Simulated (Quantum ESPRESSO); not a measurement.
# ZnSe: band edges, effective masses and transport, part 4 of 5

Aim: where do the bands of ZnSe have their extrema, how heavy are electrons and holes, and what Seebeck coefficient follows?

Quantum ESPRESSO 7.5; DFT PBEsol, scalar-relativistic, plane waves, GBRV ultrasoft pseudopotentials.

So far, gap on the ground-state mesh (eV): step 2 (a first look on a coarse mesh) 1.16; step 3 (relaxation) 1.24. The relaxed cell has a = 5.628 Å (conventional setting).

### 5. Bands over the whole zone

A mesh of 18×18×18 points at fixed density shows where the extrema lie and feeds the interpolation.

Input file nscf.in:

```
&CONTROL
  verbosity = 'high'
  calculation = 'nscf'
  prefix      = 'x'
  outdir      = './tmp'
  pseudo_dir  = './pseudo'
/
&SYSTEM
  nbnd = 21
  ibrav       = 0
  nat         = 2
  ntyp        = 2
  ecutwfc     = 45.0
  ecutrho     = 270.0
  occupations = 'fixed'
/
&ELECTRONS
  diago_full_acc = .true.
  diago_thr_init = 1.0d-9
  conv_thr         = 1.0d-12
  mixing_beta      = 0.7
  electron_maxstep = 100
/
ATOMIC_SPECIES
 Se     78.9710  Se.upf
 Zn     65.3800  Zn.upf
CELL_PARAMETERS angstrom
     0.000000000    2.814095879    2.814095879
     2.814095879    0.000000000    2.814095879
     2.814095879    2.814095879    0.000000000
ATOMIC_POSITIONS crystal
 Se     0.000000000   0.000000000   0.000000000
 Zn     0.250000000   0.250000000   0.250000000
K_POINTS automatic
 18 18 18 0 0 0
```

Started as:

```bash
> OMP_NUM_THREADS=1 mpirun -n 4 pw.x -nk 4 -in nscf.in > nscf.out
```

Output:

```text
[banner, memory and clock lines left out]
Program PWSCF v.7.5

     Atomic positions and unit cell read from directory:
     ./tmp/x.save/

     Message from routine setup:
     using ibrav=0 with symmetry is DISCOURAGED, use correct ibrav instead

     G-vector sticks info

     bravais-lattice index     =            0
     lattice parameter (alat)  =       7.5206  a.u.
     unit-cell volume          =     300.7761 (a.u.)^3
     number of atoms/cell      =            2
     number of atomic types    =            2
     number of electrons       =        26.00
     number of Kohn-Sham states=           21
     kinetic-energy cutoff     =      45.0000  Ry
     charge density cutoff     =     270.0000  Ry
     Exchange-correlation= SLA  PW   PSX  PSC
                           (   1   4  10   8   0   0   0)

     celldm(1)=   7.520605  celldm(2)=   0.000000  celldm(3)=   0.000000
     celldm(4)=   0.000000  celldm(5)=   0.000000  celldm(6)=   0.000000

     crystal axes: (cart. coord. in units of alat)
               a(1) = (   0.000000   0.707107   0.707107 )
               a(2) = (   0.707107   0.000000   0.707107 )
               a(3) = (   0.707107   0.707107   0.000000 )

     reciprocal axes: (cart. coord. in units 2 pi/alat)
               b(1) = ( -0.707107  0.707107  0.707107 )
               b(2) = (  0.707107 -0.707107  0.707107 )
               b(3) = (  0.707107  0.707107 -0.707107 )

     PseudoPot. # 1 for Se read from file:
     ./pseudo/Se.upf
     Pseudo is Ultrasoft + core correction, Zval =  6.0
     Using radial grid of  877 points,  6 beta functions with:
                l(1) =   0
                l(2) =   0
                l(3) =   1
                l(4) =   1
                l(5) =   2
                l(6) =   2
     Q(r) pseudized with  8 coefficients,  rinner =    1.300   1.300   1.300
                                                       1.300   1.300

     PseudoPot. # 2 for Zn read from file:
     ./pseudo/Zn.upf
     Pseudo is Ultrasoft, Zval = 20.0
     Using radial grid of  943 points,  6 beta functions with:
                l(1) =   0
                l(2) =   0
                l(3) =   1
                l(4) =   1
                l(5) =   2
                l(6) =   2
     Q(r) pseudized with  8 coefficients,  rinner =    1.100   1.100   1.100
                                                       1.100   1.100

     atomic species   valence    mass     pseudopotential
     Se                6.00    78.97100     Se( 1.00)
     Zn               20.00    65.38000     Zn( 1.00)

     24 Sym. Ops. (no inversion) found

   Cartesian axes

     site n.     atom                  positions (alat units)
         1        Se     tau(   1) = (   0.0000000   0.0000000   0.0000000  )
         2        Zn     tau(   2) = (   0.3535534   0.3535534   0.3535534  )

   Crystallographic axes

     site n.     atom                  positions (cryst. coord.)
         1        Se     tau(   1) = (  0.0000000  0.0000000  0.0000000  )
         2        Zn     tau(   2) = (  0.2500000  0.2500000  0.2500000  )

     number of k points=   195
                       cart. coord. in units 2pi/alat
        k(    1) = (   0.0000000   0.0000000   0.0000000), wk =   0.0003429
        k(    2) = (   0.0392837   0.0392837  -0.0392837), wk =   0.0027435
        k(    3) = (   0.0785674   0.0785674  -0.0785674), wk =   0.0027435
        k(    4) = (   0.1178511   0.1178511  -0.1178511), wk =   0.0027435
        k(    5) = (   0.1571348   0.1571348  -0.1571348), wk =   0.0027435
        k(    6) = (   0.1964186   0.1964186  -0.1964186), wk =   0.0027435
        [...]

                       cryst. coord.
        k(    1) = (   0.0000000   0.0000000   0.0000000), wk =   0.0003429
        k(    2) = (  -0.0000000  -0.0000000   0.0555556), wk =   0.0027435
        k(    3) = (  -0.0000000  -0.0000000   0.1111111), wk =   0.0027435
        k(    4) = (   0.0000000   0.0000000   0.1666667), wk =   0.0027435
        k(    5) = (  -0.0000000  -0.0000000   0.2222222), wk =   0.0027435
        k(    6) = (  -0.0000000  -0.0000000   0.2777778), wk =   0.0027435
        [...]

     Dense  grid:    22419 G-vectors     FFT dimensions: (  40,  40,  40)

     Smooth grid:    12195 G-vectors     FFT dimensions: (  36,  36,  36)

     Dynamical RAM for                 wfc:       0.49 MB

     Dynamical RAM for     wfc (w. buffer):       0.49 MB

     Dynamical RAM for           str. fact:       0.68 MB

     Dynamical RAM for           local pot:       0.00 MB

     Dynamical RAM for          nlocal pot:       0.84 MB

     Dynamical RAM for                qrad:       2.64 MB

     Dynamical RAM for          rho,v,vnew:       2.49 MB

     Dynamical RAM for           G-vectors:       1.38 MB

     Dynamical RAM for          h,s,v(r/c):       0.08 MB

     Dynamical RAM for          <psi|beta>:       0.01 MB

     Dynamical RAM for                 psi:       0.98 MB

     Dynamical RAM for                hpsi:       0.98 MB

     Dynamical RAM for                spsi:       0.98 MB

     Dynamical RAM for      wfcinit/wfcrot:       0.99 MB

     Dynamical RAM for           addusdens:      16.25 MB

     The potential is recalculated from file :
     ./tmp/x.save/charge-density

     Starting wfcs are   17 randomized atomic wfcs +    4 random wfcs

     Band Structure Calculation
     Davidson diagonalization with overlap

     Computing kpt #:     1  of    49 on this pool

     Computing kpt #:     2  of    49 on this pool

     Computing kpt #:     3  of    49 on this pool

     Computing kpt #:     4  of    49 on this pool

     Computing kpt #:     5  of    49 on this pool

     Computing kpt #:     6  of    49 on this pool

     Computing kpt #:     7  of    49 on this pool

     Computing kpt #:     8  of    49 on this pool

     Computing kpt #:     9  of    49 on this pool

     Computing kpt #:    10  of    49 on this pool

     Computing kpt #:    11  of    49 on this pool

     Computing kpt #:    12  of    49 on this pool

     Computing kpt #:    13  of    49 on this pool

     Computing kpt #:    14  of    49 on this pool

     Computing kpt #:    15  of    49 on this pool

     Computing kpt #:    16  of    49 on this pool

[...]
Computing kpt #:    42  of    49 on this pool

     Computing kpt #:    43  of    49 on this pool

     Computing kpt #:    44  of    49 on this pool

     Computing kpt #:    45  of    49 on this pool

     Computing kpt #:    46  of    49 on this pool

     Computing kpt #:    47  of    49 on this pool

     Computing kpt #:    48  of    49 on this pool

     Computing kpt #:    49  of    49 on this pool

     ethr =  1.00E-09,  avg # of iterations = 37.8

     End of band structure calculation

          k = 0.0000 0.0000 0.0000 (  1471 PWs)   bands (ev):

  -118.4569 -72.7846 -72.7846 -72.7846  -6.9238  -0.1305  -0.1305  -0.1305
     0.2615   0.2615   6.5074   6.5074   6.5074   7.7518  12.2372  12.2372
    12.2372  16.3203  18.0074  18.0074  19.4523

          k = 0.0393 0.0393-0.0393 (  1471 PWs)   bands (ev):

  -118.4569 -72.7846 -72.7846 -72.7846  -6.9024  -0.1301  -0.1270  -0.1270
     0.2610   0.2610   6.0926   6.4733   6.4733   8.1042  12.1957  12.2954
    12.2954  16.5416  17.7135  17.7135  19.2349

          k = 0.0786 0.0786-0.0786 (  1504 PWs)   bands (ev):

  -118.4570 -72.7849 -72.7847 -72.7847  -6.8396  -0.1276  -0.1172  -0.1172
     0.2600   0.2600   5.3425   6.3783   6.3783   8.6434  12.1619  12.4515
    12.4515  17.0715  17.2548  17.2548  18.8705

          k = 0.1179 0.1179-0.1179 (  1525 PWs)   bands (ev):

  -118.4570 -72.7849 -72.7848 -72.7848  -6.7403  -0.1185  -0.1026  -0.1026
     0.2593   0.2593   4.5389   6.2414   6.2414   9.0319  12.3097  12.6534
    12.6534  16.9291  16.9291  17.4037  18.9795

     [... levels at further points cut ...]
          k =-0.7071 0.3143-0.0000 (  1552 PWs)   bands (ev):

  -118.4570 -72.7851 -72.7850 -72.7849  -5.7987  -0.0170   0.0890   0.2061
     0.2441   0.5739   1.6779   3.6375   3.7145  11.6764  11.9863  13.6430
    14.2364  18.2782  20.4043  20.5751  21.2754

     highest occupied, lowest unoccupied level (ev):     6.5074    7.7518

     XML data file, pseudopotentials, collected wavefunctions
```

Run time: 10 s. Hardware: 4 MPI ranks of AMD EPYC 9R45, shared host; peak memory 0.08 GiB.

This step gave:

| Quantity | Value |
| --- | --- |
| gap on the band mesh | 1.244 eV |

### 6. Bands along a path

Eigenvalues along a path through the zone show the dispersion between the points of the mesh.

A path through the symmetry points, for the eye.

bands.in, as its differences from nscf.in of step 5:

```diff
@@ -2,3 +2,3 @@
   verbosity = 'high'
-  calculation = 'nscf'
+  calculation = 'bands'
   prefix      = 'x'
@@ -33,3 +33,12 @@
  Zn     0.250000000   0.250000000   0.250000000
-K_POINTS automatic
- 18 18 18 0 0 0
+K_POINTS crystal
+ 50
+   0.000000000  0.000000000  0.000000000 1
+  -0.062500000 -0.062500000  0.000000000 1
+  -0.125000000 -0.125000000  0.000000000 1
+  -0.187500000 -0.187500000  0.000000000 1
+  -0.250000000 -0.250000000  0.000000000 1
+  -0.312500000 -0.312500000  0.000000000 1
+  -0.375000000 -0.375000000  0.000000000 1
+  -0.437500000 -0.437500000  0.000000000 1
+      [... 42 more points cut here ...]
```

Started as:

```bash
> OMP_NUM_THREADS=1 mpirun -n 4 pw.x -nk 4 -in bands.in > bands.out
```

Output:

```text
[banner, memory and clock lines left out]
Program PWSCF v.7.5

     Atomic positions and unit cell read from directory:
     ./tmp/x.save/

     Message from routine setup:
     using ibrav=0 with symmetry is DISCOURAGED, use correct ibrav instead

     G-vector sticks info

     bravais-lattice index     =            0
     lattice parameter (alat)  =       7.5206  a.u.
     unit-cell volume          =     300.7761 (a.u.)^3
     number of atoms/cell      =            2
     number of atomic types    =            2
     number of electrons       =        26.00
     number of Kohn-Sham states=           21
     kinetic-energy cutoff     =      45.0000  Ry
     charge density cutoff     =     270.0000  Ry
     Exchange-correlation= SLA  PW   PSX  PSC
                           (   1   4  10   8   0   0   0)

     celldm(1)=   7.520605  celldm(2)=   0.000000  celldm(3)=   0.000000
     celldm(4)=   0.000000  celldm(5)=   0.000000  celldm(6)=   0.000000

     crystal axes: (cart. coord. in units of alat)
               a(1) = (   0.000000   0.707107   0.707107 )
               a(2) = (   0.707107   0.000000   0.707107 )
               a(3) = (   0.707107   0.707107   0.000000 )

     reciprocal axes: (cart. coord. in units 2 pi/alat)
               b(1) = ( -0.707107  0.707107  0.707107 )
               b(2) = (  0.707107 -0.707107  0.707107 )
               b(3) = (  0.707107  0.707107 -0.707107 )

     PseudoPot. # 1 for Se read from file:
     ./pseudo/Se.upf
     Pseudo is Ultrasoft + core correction, Zval =  6.0
     Using radial grid of  877 points,  6 beta functions with:
                l(1) =   0
                l(2) =   0
                l(3) =   1
                l(4) =   1
                l(5) =   2
                l(6) =   2
     Q(r) pseudized with  8 coefficients,  rinner =    1.300   1.300   1.300
                                                       1.300   1.300

     PseudoPot. # 2 for Zn read from file:
     ./pseudo/Zn.upf
     Pseudo is Ultrasoft, Zval = 20.0
     Using radial grid of  943 points,  6 beta functions with:
                l(1) =   0
                l(2) =   0
                l(3) =   1
                l(4) =   1
                l(5) =   2
                l(6) =   2
     Q(r) pseudized with  8 coefficients,  rinner =    1.100   1.100   1.100
                                                       1.100   1.100

     atomic species   valence    mass     pseudopotential
     Se                6.00    78.97100     Se( 1.00)
     Zn               20.00    65.38000     Zn( 1.00)

     24 Sym. Ops. (no inversion) found

   Cartesian axes

     site n.     atom                  positions (alat units)
         1        Se     tau(   1) = (   0.0000000   0.0000000   0.0000000  )
         2        Zn     tau(   2) = (   0.3535534   0.3535534   0.3535534  )

   Crystallographic axes

     site n.     atom                  positions (cryst. coord.)
         1        Se     tau(   1) = (  0.0000000  0.0000000  0.0000000  )
         2        Zn     tau(   2) = (  0.2500000  0.2500000  0.2500000  )

     number of k points=    50
                       cart. coord. in units 2pi/alat
        k(    1) = (   0.0000000   0.0000000   0.0000000), wk =   0.0400000
        k(    2) = (   0.0000000   0.0000000  -0.0883883), wk =   0.0400000
        k(    3) = (   0.0000000   0.0000000  -0.1767767), wk =   0.0400000
        k(    4) = (   0.0000000   0.0000000  -0.2651650), wk =   0.0400000
        k(    5) = (   0.0000000   0.0000000  -0.3535534), wk =   0.0400000
        k(    6) = (  -0.0000000  -0.0000000  -0.4419417), wk =   0.0400000
        [...]

                       cryst. coord.
        k(    1) = (   0.0000000   0.0000000   0.0000000), wk =   0.0400000
        k(    2) = (  -0.0625000  -0.0625000   0.0000000), wk =   0.0400000
        k(    3) = (  -0.1250000  -0.1250000   0.0000000), wk =   0.0400000
        k(    4) = (  -0.1875000  -0.1875000   0.0000000), wk =   0.0400000
        k(    5) = (  -0.2500000  -0.2500000   0.0000000), wk =   0.0400000
        k(    6) = (  -0.3125000  -0.3125000  -0.0000000), wk =   0.0400000
        [...]

     Dense  grid:    22419 G-vectors     FFT dimensions: (  40,  40,  40)

     Smooth grid:    12195 G-vectors     FFT dimensions: (  36,  36,  36)

     Dynamical RAM for                 wfc:       0.49 MB

     Dynamical RAM for     wfc (w. buffer):       0.49 MB

     Dynamical RAM for           str. fact:       0.68 MB

     Dynamical RAM for           local pot:       0.00 MB

     Dynamical RAM for          nlocal pot:       0.84 MB

     Dynamical RAM for                qrad:       2.64 MB

     Dynamical RAM for          rho,v,vnew:       2.49 MB

     Dynamical RAM for           G-vectors:       1.38 MB

     Dynamical RAM for          h,s,v(r/c):       0.08 MB

     Dynamical RAM for          <psi|beta>:       0.01 MB

     Dynamical RAM for                 psi:       0.98 MB

     Dynamical RAM for                hpsi:       0.98 MB

     Dynamical RAM for                spsi:       0.98 MB

     Dynamical RAM for      wfcinit/wfcrot:       0.99 MB

     Dynamical RAM for           addusdens:      16.25 MB

     The potential is recalculated from file :
     ./tmp/x.save/charge-density

     Starting wfcs are   17 randomized atomic wfcs +    4 random wfcs

     Band Structure Calculation
     Davidson diagonalization with overlap

     Computing kpt #:     1  of    13 on this pool

     Computing kpt #:     2  of    13 on this pool

     Computing kpt #:     3  of    13 on this pool

     Computing kpt #:     4  of    13 on this pool

     Computing kpt #:     5  of    13 on this pool

     Computing kpt #:     6  of    13 on this pool

     Computing kpt #:     7  of    13 on this pool

     Computing kpt #:     8  of    13 on this pool

     Computing kpt #:     9  of    13 on this pool

     Computing kpt #:    10  of    13 on this pool

     Computing kpt #:    11  of    13 on this pool

     Computing kpt #:    12  of    13 on this pool

     Computing kpt #:    13  of    13 on this pool

     ethr =  1.00E-09,  avg # of iterations = 36.7

     End of band structure calculation

          k = 0.0000 0.0000 0.0000 (  1471 PWs)   bands (ev):

  -118.4569 -72.7846 -72.7846 -72.7846  -6.9238  -0.1305  -0.1305  -0.1305
     0.2615   0.2615   6.5074   6.5074   6.5074   7.7518  12.2372  12.2372
    12.2372  16.3203  18.0074  18.0074  19.4523

          k = 0.0000 0.0000-0.0884 (  1487 PWs)   bands (ev):

  -118.4569 -72.7848 -72.7846 -72.7846  -6.8877  -0.1339  -0.1226  -0.1226
     0.2580   0.2634   5.9799   6.3830   6.3830   8.3163  11.9968  12.4223
    12.4223  16.6637  17.1658  18.0631  19.5941

          k = 0.0000 0.0000-0.1768 (  1515 PWs)   bands (ev):

  -118.4570 -72.7849 -72.7847 -72.7847  -6.7826  -0.1425  -0.0993  -0.0993
     0.2489   0.2690   5.1491   6.0590   6.0590   9.2249  11.4596  12.9285
    12.9285  15.8624  17.6784  18.2293  20.0188

          k = 0.0000 0.0000-0.2652 (  1523 PWs)   bands (ev):

  -118.4570 -72.7849 -72.7848 -72.7848  -6.6187  -0.1512  -0.0622  -0.0622
     0.2378   0.2773   4.3290   5.6344   5.6344  10.0405  10.8656  13.6574
    13.6574  14.9493  18.5037  18.9230  20.7231

     [... levels at further points cut ...]
          k = 0.0000 0.0000-0.7071 (  1524 PWs)   bands (ev):

  -118.4570 -72.7850 -72.7849 -72.7849  -5.8041  -0.1185   0.1366   0.1366
     0.3129   0.4440   1.6262   4.2204   4.2204   9.3005   9.8785  17.2521
    17.8268  17.8268  20.5238  20.9957  20.9957

     XML data file, pseudopotentials, collected wavefunctions
```

Run time: 3.5 s. Hardware: 4 MPI ranks; peak memory 0.09 GiB.

Electronic bands along the path, in eV, zero at the Fermi or highest occupied level of the dense run; v1 is the highest filled band, c1 the lowest empty one:

```csv
point,v3,v2,v1,c1,c2,c3,c4
Γ,0.00,0.00,0.00,1.24,5.73,5.73,5.73
X,-4.88,-2.29,-2.29,2.79,3.37,10.74,11.32
U,-4.86,-3.24,-1.88,3.45,5.57,8.99,9.28
jump to K,-4.86,-3.24,-1.88,3.45,5.57,8.99,9.28
Γ,0.00,0.00,0.00,1.24,5.73,5.73,5.73
L,-5.42,-0.91,-0.91,2.48,6.31,6.31,8.45
W,-4.83,-2.89,-2.81,5.36,5.61,6.91,7.58
X,-4.88,-2.29,-2.29,2.79,3.37,10.74,11.32
```

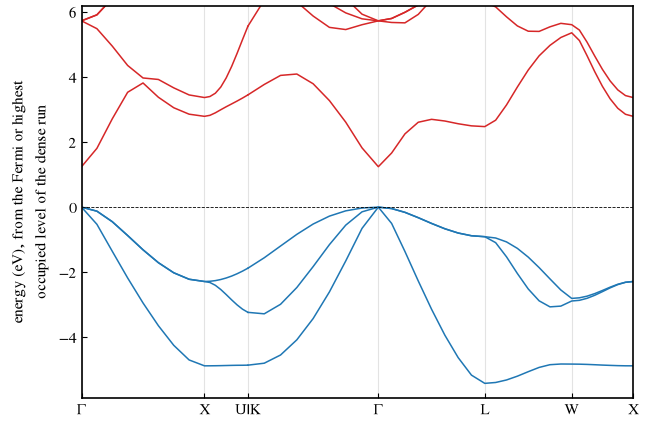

Electronic bands along the path; lines of filled and empty bands in two colours.

The path shows a direct gap of 1.24 eV (valence top at Γ, conduction bottom at Γ).

[end of part 4 of 5]

[Launcher and loader lines and one remark on files are left out of these logs.]

[Logs are printed without paths, hosts, clocks, repeated set-up lines and the standing remarks that a program may print on its own settings, such as how far it seeks lower states.]

[Hosts, paths, dates, database ids (printed as entryN), source tags and the programs' standing remarks are cut or masked in the printed files.]
